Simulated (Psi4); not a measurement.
# C2H3NO (Nitrosoethylene): r2SCAN/6-31+G(d,p) (spherical functions, sweep point 5)

Aim: the energy change on altering one bond length of C2H3NO (Nitrosoethylene) at r2SCAN/6-31+G** (spherical functions, sweep point 5), from 2 runs. 

The results are computed with Psi4 1.11.

### 1 The system as given

The species is C2H3NO (7 atoms), meant as a singlet with charge 0. As SMILES, `C=CN=O`. The shape is that of a PBE0-D4/def2-TZVP optimisation. This is one conformer, not always the lowest.

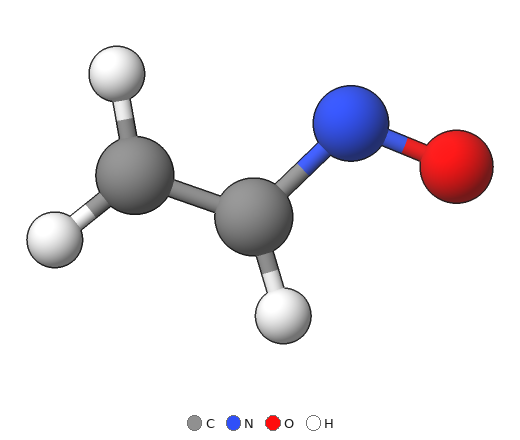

The structure, seen from a chosen angle (carbon grey, nitrogen blue, oxygen red, hydrogen white).

### 2 A single-point energy at r2SCAN/6-31+G(d,p) (spherical functions, sweep point 5)

The input, input.in:

```
memory 1600 MB

molecule {
  0 1
  C      0.15467408     1.88415143    -0.73096496
  C     -0.18018539    -0.19675828     0.63264251
  N      0.25826887    -2.53998088    -0.59885421
  O     -0.07515441    -4.35523290     0.73183424
  H     -0.13568234     3.75214571     0.05038010
  H      0.73697429     1.71846025    -2.68874012
  H     -0.75891401    -0.26278531     2.60370245
  units bohr
  symmetry c1
}

set {
  basis 6-31+G**
  puream true
  scf_type pk
  dft_radial_points 99
  dft_spherical_points 590
}

e_tot, wfn = energy("r2scan", return_wfn=True)
```

The run is started by

```
psi4 -n 1 input.in input.out
```

input.out:

```text
[...]
  Running in c1 symmetry.
[...]
  Nuclear repulsion =  105.234272968232332
[...]
  Multiplicity = 1
[...]
  Nalpha       = 15
  Nbeta        = 15
[...]
    Number of basis functions: 87
[...]
   @RKS iter   1:  -207.51631358218546   -2.90004e-01   7.72194e-03 ADIIS/DIIS
[...]
   @RKS iter   9:  -207.77229032992739   -9.40944e-08   3.35722e-07 DIIS
[...]
    Orbital Energies [Eh]
    ---------------------
    Doubly Occupied:
       1A    -19.031149     2A    -14.292589     3A    -10.098432
       4A    -10.095829     5A     -1.132338     6A     -0.814107
       7A     -0.677482     8A     -0.556140     9A     -0.488713
      10A     -0.457419    11A     -0.438937    12A     -0.397984
      13A     -0.369556    14A     -0.296696    15A     -0.194298
[...]
  @RKS Final Energy:  -207.77229032992739
   => Energetics <=
    Nuclear Repulsion Energy =            105.2342729682323323
    One-Electron Energy =                -489.6087464097884663
    Two-Electron Energy =                 203.8199001603639147
    DFT Exchange-Correlation Energy =     -27.2177170487351923
    Empirical Dispersion Energy =           0.0000000000000000
    VV10 Nonlocal Energy =                  0.0000000000000000
    Total Energy =                       -207.7722903299273867
[...]
 Multipole Moments:
 ------------------------------------------------------------------------------------
     Multipole            Electronic (a.u.)      Nuclear  (a.u.)        Total (a.u.)
 ------------------------------------------------------------------------------------
 L = 1.  Multiply by 2.5417464519 to convert [e a0] to [Debye]
 Dipole X            :          0.0521299           -0.1296982           -0.0775684
 Dipole Y            :         -3.3233384            4.6587747            1.3354363
 Dipole Z            :          0.1865159           -0.0693904            0.1171255
 Magnitude           :                                                    1.3428051
[...]
```

Run time: 32 s. Hardware: 1 thread of Intel Xeon at 2.70GHz, shared host; peak memory 0.88 GiB.

### 3 The distorted shape, same level

The input, input.in:

```
memory 1600 mb

molecule m {
  0 1
  C      0.29985985     0.95011083    -1.12165639
  C     -0.03499962    -1.13079888     0.24195108
  N      0.40345464    -3.47402148    -0.98954564
  O      0.07003136    -5.28927350     0.34114281
  H     -0.13568234     3.75214571     0.05038010
  H      0.88216006     0.78441965    -3.07943155
  H     -0.61372824    -1.19682592     2.21301102
  units bohr
  symmetry c1
}

set reference rks
set puream true
set scf_type pk
set dft_radial_points 99
set dft_spherical_points 590

energy_value, wavefunction = energy("r2scan/6-31+G**", return_wfn=True)
print_variables()
```

The run is started by

```
psi4 -n 1 input.in input.out
```

input.out:

```text
[...]
  Running in c1 symmetry.
[...]
  Nuclear repulsion =  103.651322986512383
[...]
  Multiplicity = 1
[...]
  Nalpha       = 15
  Nbeta        = 15
[...]
    Number of basis functions: 87
[...]
   @RKS iter   1:  -207.36161068615269   -2.68419e-01   8.33829e-03 DIIS/ADIIS
[...]
   @RKS iter  10:  -207.69339618285869   -5.19103e-08   2.51419e-07 DIIS
[...]
    Orbital Energies [Eh]
    ---------------------
    Doubly Occupied:
       1A    -19.036092     2A    -14.298448     3A    -10.134577
       4A    -10.103040     5A     -1.137241     6A     -0.817285
       7A     -0.666484     8A     -0.556378     9A     -0.483997
      10A     -0.447670    11A     -0.443365    12A     -0.374262
      13A     -0.347815    14A     -0.299890    15A     -0.199004
[...]
  @RKS Final Energy:  -207.69339618285869
   => Energetics <=
    Nuclear Repulsion Energy =            103.6513229865123833
    One-Electron Energy =                -486.3678450947145961
    Two-Electron Energy =                 202.0990761346283193
    DFT Exchange-Correlation Energy =     -27.0759502092848194
    Empirical Dispersion Energy =           0.0000000000000000
    VV10 Nonlocal Energy =                  0.0000000000000000
    Total Energy =                       -207.6933961828586916
[...]
 Multipole Moments:
 ------------------------------------------------------------------------------------
     Multipole            Electronic (a.u.)      Nuclear  (a.u.)        Total (a.u.)
 ------------------------------------------------------------------------------------
 L = 1.  Multiply by 2.5417464519 to convert [e a0] to [Debye]
 Dipole X            :          0.1297870           -0.1979015           -0.0681145
 Dipole Y            :         -3.9011880            5.0975547            1.1963667
 Dipole Z            :         -0.0138926            0.1141430            0.1002504
 Magnitude           :                                                    1.2024904
[...]
```

Run time: 35 s. Hardware: 1 thread of Intel Xeon at 2.70GHz, shared host; peak memory 0.87 GiB.

### 4 Summary of results

Level: r2SCAN/6-31+G** (spherical functions, sweep point 5).

```
                                                         quantity          value
                                        first shape: total energy  -207.77229 Eh
                                       first shape: dipole moment         3.41 D
                                         first shape: HOMO energy       -5.29 eV
                                         first shape: LUMO energy       -3.84 eV
                                       first shape: HOMO–LUMO gap        1.45 eV
                                    distorted shape: total energy  -207.69340 Eh
                                   distorted shape: dipole moment         3.06 D
                                     distorted shape: HOMO energy       -5.42 eV
                                     distorted shape: LUMO energy       -3.93 eV
                                   distorted shape: HOMO–LUMO gap        1.49 eV
energy change with the C1–H5 bond stretched from 1.082 to 1.624 Å       2.147 eV
```

**Reading.** One bond (distorted shape) is far stretched, which a spin-restricted single reference describes badly; a broken-symmetry solution may lie lower. With the C1–H5 bond stretched from 1.082 to 1.624 Å the energy rises by 2.15 eV (50 kcal/mol). The first shape isn't relaxed at this level, so the change isn't measured from a minimum. A restricted reference can't describe the breaking bond well at this length.
